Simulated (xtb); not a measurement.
## CH4F2NSi (charge −1): geometry relaxation (part 1 of 3)

System: CH4F2NSi, charge −1.
Method: GFN-FF, ALPB solvent aniline (xtb 6.7.1).

The geometry comes from this level: PBE0-D4/def2-TZVP.

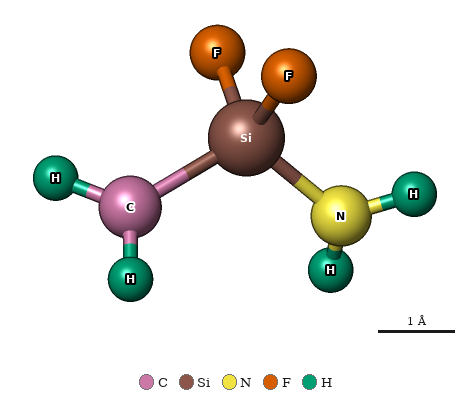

*The input geometry (ball-and-stick view, seen at a tilt).*

The input (input.xyz)
```
9

C     -0.763100     1.160900    -0.667300
Si     0.513100    -0.062600    -0.222300
N      0.040900    -1.027100     1.079700
F      0.867500    -0.865400    -1.552600
F      1.891100     0.605000     0.209000
H     -1.341000     1.694200     0.079700
H     -0.975600     1.430100    -1.696400
H     -0.863600    -1.465700     1.112900
H      0.719500    -1.515700     1.640200
```

Run on 1 thread of Arm Neoverse V1, 24 GiB of memory available, shared host.

Run as:
```bash
xtb input.xyz --gff --alpb aniline --opt tight -c -1 --cma --pop | tee out.txt
```

What the program printed
```
* xtb version 6.7.1
   ID    Z sym.   atoms
    1    6 C      1
    2   14 Si     2
    3    7 N      3
    4    9 F      4, 5
    5    1 H      6-9

           -------------------------------------------------
          |                Calculation Setup                |
           -------------------------------------------------

          program call               : xtb input.xyz --gff --alpb aniline --opt tight -c -1 --cma --pop
          coordinate file            : input.xyz
          omp threads                :                     1

          ==================== Thresholds ====================
          CN  :   150.00000
          rep :   500.00000
          disp:  2500.00000
          HB1 :   250.00000
          HB2 :   450.00000

          Pauling EN used:
          Z : 1  EN :  2.20
          Z : 6  EN :  2.55
          Z : 7  EN :  3.04
          Z : 9  EN :  3.98
          Z :14  EN :  1.90
          electric field strengths (au): 0.000

           -------------------------------------------------
          |           Force Field Initialization            |
           -------------------------------------------------

          distances ...
          ----------------------------------------
          generating topology and atomic info file ...
          pair mat ...
          computing topology distances matrix with Floyd-Warshall algo ...
          making topology EEQ charges ...
          #fragments for EEQ constrain: 1
          ----------------------------------------
          generating topology and atomic info file ...
          pair mat ...
          computing topology distances matrix with Floyd-Warshall algo ...
          making topology EEQ charges ...
          #fragments for EEQ constrain: 1
          rings ...
          # BATM   32
          # H in HB   2

  atom   neighbors  erfCN metchar sp-hybrid imet pi  qest     coordinates
    1  C       3    2.78   0.00         2    0    0  -0.117   -0.119108    2.491300   -1.217507
    2  Si      4    3.49   0.01         3    0    0   0.502   -2.203869    0.025404   -0.016613
    3  N       3    2.79   0.00         3    0    0  -0.417   -0.582665   -2.528988    0.992708
    4  F       1    0.98   0.00         0    0    0  -0.531   -3.961597    1.305922    2.066751
    5  F       1    0.98   0.00         0    0    0  -0.531   -4.133879   -0.991900   -2.084720
    6  H       1    0.97   0.00         0    0    0  -0.028    1.535843    2.071493   -2.351461
    7  H       1    0.97   0.00         0    0    0  -0.028   -0.479722    4.483980   -0.899457
    8  H       1    0.98   0.00         0    0    0   0.075    0.922408   -2.368465    2.142251
    9  H       1    0.98   0.00         0    0    0   0.075   -1.418014   -4.231660    1.140953

          #atoms :   9
          #bonds :   8
          #angl  :   12
          #tors  :   13
          #nmol  :   1
          #optfrag :   1
           -------------------------------------------------
          |                   G F N - F F                   |
          |          A general generic force-field          |
          |                  Version 1.0.3                  |
           -------------------------------------------------
      * Solvation model:               ALPB
        Solvent                        aniline
        Parameter file                 internal GFN-FF/ALPB
        Dielectric constant                6.8882E+00
        Reference state                gsolv [1 M gas/solution]
        Free energy shift                  1.8972E-03 Eh       1.1905E+00 kcal/mol
        Temperature                        2.9815E+02 K
        Density                            1.0200E+00 kg/L
        Solvent mass                       9.3130E+01 g/mol
        Interaction kernel             P16
        Born radius scaling (c1)           1.5639E+00
        Born radii integrator          GBOBC
        Born offset                        0.0000E+00 a0       0.0000E+00 AA
        H-bond correction              true
        Ion screening                  false
        Surface tension                    1.0000E-05 Eh       1.5569E+01 dyn/cm
        Grid points                               230 per atom
          Number of HB bonds (bound hydrogen)     6
          Number of HB bonds (unbound hydrogen)   6
          Number of XB bonds                      0

 E+G (total)                   0 d,  0 h,  0 min,  0.000 sec
 distance/D3 list               ...        0 min,  0.000 sec (  0.563%)
 non bonded repulsion           ...        0 min,  0.000 sec (  2.695%)
 dCN                            ...        0 min,  0.000 sec (  3.415%)
 EEQ energy and q               ...        0 min,  0.000 sec (  4.829%)
 D3                             ...        0 min,  0.000 sec (  4.625%)
 EEQ gradient                   ...        0 min,  0.000 sec ( 14.726%)
 bonds                          ...        0 min,  0.000 sec (  4.556%)
 bend and torsion               ...        0 min,  0.000 sec (  7.499%)
 bonded ATM                     ...        0 min,  0.000 sec (  1.786%)
 HB/XB (incl list setup)        ...        0 min,  0.000 sec ( 12.704%)
 GBSA                           ...        0 min,  0.000 sec ( 50.610%)

         :::::::::::::::::::::::::::::::::::::::::::::::::::::
         ::                     SUMMARY                     ::
         :::::::::::::::::::::::::::::::::::::::::::::::::::::
         :: total energy              -2.323496760069 Eh    ::
         :: total w/o Gsolv           -2.227184117334 Eh    ::
         :: w/o Gsasa/hb/shift        -2.321115322604 Eh    ::
         :: gradient norm              0.052879145679 Eh/a0 ::
         ::.................................................::
         :: bond energy               -1.092382175080 Eh    ::
         :: angle energy               0.014054877846 Eh    ::
         :: torsion energy             0.001263960478 Eh    ::
         :: repulsion energy           0.068387040631 Eh    ::
         :: electrostat energy        -1.214791986151 Eh    ::
         :: dispersion energy         -0.003643255643 Eh    ::
         :: HB energy                 -0.000000000181 Eh    ::
         :: XB energy                  0.000000000000 Eh    ::
         :: bonded atm energy         -0.000072579233 Eh    ::
         :: external energy            0.000000000000 Eh    ::
         :: -> Gsolv                  -0.096312642735 Eh    ::
         ::    -> Gborn               -0.093931205269 Eh    ::
         ::    -> Gsasa               -0.002810597050 Eh    ::
         ::    -> Ghb                 -0.001468016457 Eh    ::
         ::    -> Gshift               0.001897176041 Eh    ::
         :: add. restraining           0.000000000000 Eh    ::
         :: total charge              -1.000000000000 e     ::
         :::::::::::::::::::::::::::::::::::::::::::::::::::::

      -----------------------------------------------------------
     |                   =====================                   |
     |                        A N C O P T                        |
     |                   =====================                   |
     |               Approximate Normal Coordinate               |
     |                Rational Function Optimizer                |
      -----------------------------------------------------------

          ...................................................
          :                      SETUP                      :
          :.................................................:
          :   optimization level             tight          :
          :   max. optcycles                   200          :
          :   ANC micro-cycles                  20          :
          :   degrees of freedom                21          :
          :.................................................:
          :   RF solver                   davidson          :
          :   write xtbopt.log                true          :
          :   linear?                        false          :
          :   energy convergence         0.1000000E-05 Eh   :
          :   grad. convergence          0.8000000E-03 Eh/α :
          :   maximum RF displ.          1.0000000          :
          :   Hlow (freq-cutoff)         0.1000000E-01      :
          :   Hmax (freq-cutoff)         5.0000000          :
          :   S6 in model hess.         20.0000000          :
          ...................................................

generating ANC from exact Hessian ...
Using GFN-FF Lindh-Hessian
 Shifting diagonal of input Hessian by    4.1688086435691663E-003
 Lowest  eigenvalues of input Hessian
    0.000000    0.000000    0.000000    0.000000    0.000000    0.000000
    0.010000    0.013845    0.023223    0.049604    0.082419    0.106962
    0.151258    0.174028    0.193003    0.311769    0.371920    0.377013
 Highest eigenvalues
    1.331921    1.434124    1.727598    2.033382    2.410611    2.526497

........................................................................
.............................. CYCLE    1 ..............................
........................................................................
     iter. time                 ...        0 min,  0.000 sec
 * total energy  :    -2.3234968 Eh     change        0.0000000E+00 Eh
   gradient norm :     0.0528791 Eh/α   predicted     0.0000000E+00 (   0.00%)
   displ. norm   :     0.1158285 α      lambda       -0.3380391E-02
   maximum displ.:     0.0691196 α      in ANC's #5, #7, #8, ...

........................................................................
.............................. CYCLE    2 ..............................
........................................................................
     iter. time                 ...        0 min,  0.000 sec
 * total energy  :    -2.3264399 Eh     change       -0.2943142E-02 Eh
   gradient norm :     0.0376345 Eh/α   predicted    -0.1712873E-02 ( -41.80%)
   displ. norm   :     0.3851601 α      lambda       -0.7727858E-02
   maximum displ.:     0.2738227 α      in ANC's #5, #7, #8, ...

........................................................................
.............................. CYCLE    3 ..............................
........................................................................
     iter. time                 ...        0 min,  0.000 sec
 * total energy  :    -2.3303871 Eh     change       -0.3947246E-02 Eh
   gradient norm :     0.0320400 Eh/α   predicted    -0.4437131E-02 (  12.41%)
   displ. norm   :     0.0626900 α      lambda       -0.9321030E-03
   maximum displ.:     0.0457442 α      in ANC's #2, #4, #14, ...

........................................................................
.............................. CYCLE    4 ..............................
........................................................................
     iter. time                 ...        0 min,  0.000 sec
 * total energy  :    -2.3310685 Eh     change       -0.6813284E-03 Eh
   gradient norm :     0.0168044 Eh/α   predicted    -0.4678831E-03 ( -31.33%)
   displ. norm   :     0.1335781 α      lambda       -0.1114568E-02
   maximum displ.:     0.1048853 α      in ANC's #5, #6, #7, ...

........................................................................
.............................. CYCLE    5 ..............................
........................................................................
     iter. time                 ...        0 min,  0.000 sec
 * total energy  :    -2.3318279 Eh     change       -0.7593949E-03 Eh
   gradient norm :     0.0107331 Eh/α   predicted    -0.5672251E-03 ( -25.31%)
   displ. norm   :     0.1435859 α      lambda       -0.7190467E-03
   maximum displ.:     0.1176001 α      in ANC's #5, #6, #8, ...

........................................................................
.............................. CYCLE    6 ..............................
........................................................................
     iter. time                 ...        0 min,  0.000 sec
 * total energy  :    -2.3323637 Eh     change       -0.5358281E-03 Eh
   gradient norm :     0.0111651 Eh/α   predicted    -0.3669371E-03 ( -31.52%)
   displ. norm   :     0.1796900 α      lambda       -0.7938284E-03
   maximum displ.:     0.1269703 α      in ANC's #5, #8, #2, ...

........................................................................
.............................. CYCLE    7 ..............................
........................................................................
     iter. time                 ...        0 min,  0.000 sec
 * total energy  :    -2.3327979 Eh     change       -0.4342483E-03 Eh
   gradient norm :     0.0135363 Eh/α   predicted    -0.4097299E-03 (  -5.65%)
   displ. norm   :     0.1184024 α      lambda       -0.4283466E-03
   maximum displ.:     0.0786621 α      in ANC's #2, #5, #8, ...

........................................................................
.............................. CYCLE    8 ..............................
........................................................................
     iter. time                 ...        0 min,  0.000 sec
 * total energy  :    -2.3329336 Eh     change       -0.1356688E-03 Eh
   gradient norm :     0.0152502 Eh/α   predicted    -0.2171763E-03 (  60.08%)
   displ. norm   :     0.0617319 α      lambda       -0.2798218E-03
   maximum displ.:     0.0399127 α      in ANC's #2, #1, #5, ...

........................................................................
.............................. CYCLE    9 ..............................
........................................................................
     iter. time                 ...        0 min,  0.000 sec
 * total energy  :    -2.3331097 Eh     change       -0.1761074E-03 Eh
   gradient norm :     0.0083517 Eh/α   predicted    -0.1404427E-03 ( -20.25%)
   displ. norm   :     0.0537869 α      lambda       -0.1604370E-03
   maximum displ.:     0.0333345 α      in ANC's #1, #2, #5, ...

........................................................................
.............................. CYCLE   10 ..............................
........................................................................
     iter. time                 ...        0 min,  0.000 sec
 * total energy  :    -2.3332042 Eh     change       -0.9450443E-04 Eh
   gradient norm :     0.0085322 Eh/α   predicted    -0.8044926E-04 ( -14.87%)
   displ. norm   :     0.0486653 α      lambda       -0.8848037E-04
   maximum displ.:     0.0398531 α      in ANC's #1, #7, #14, ...

........................................................................
.............................. CYCLE   11 ..............................
........................................................................
     iter. time                 ...        0 min,  0.000 sec
 * total energy  :    -2.3332649 Eh     change       -0.6063613E-04 Eh
   gradient norm :     0.0058158 Eh/α   predicted    -0.4434638E-04 ( -26.86%)
   displ. norm   :     0.0496739 α      lambda       -0.5986285E-04
   maximum displ.:     0.0376119 α      in ANC's #1, #5, #4, ...
```

Cost: the xtb run behind this (9 atoms in its input) took 0.02 s of wall time on one thread of Arm Neoverse V1. The machine was shared, so the time is rough.
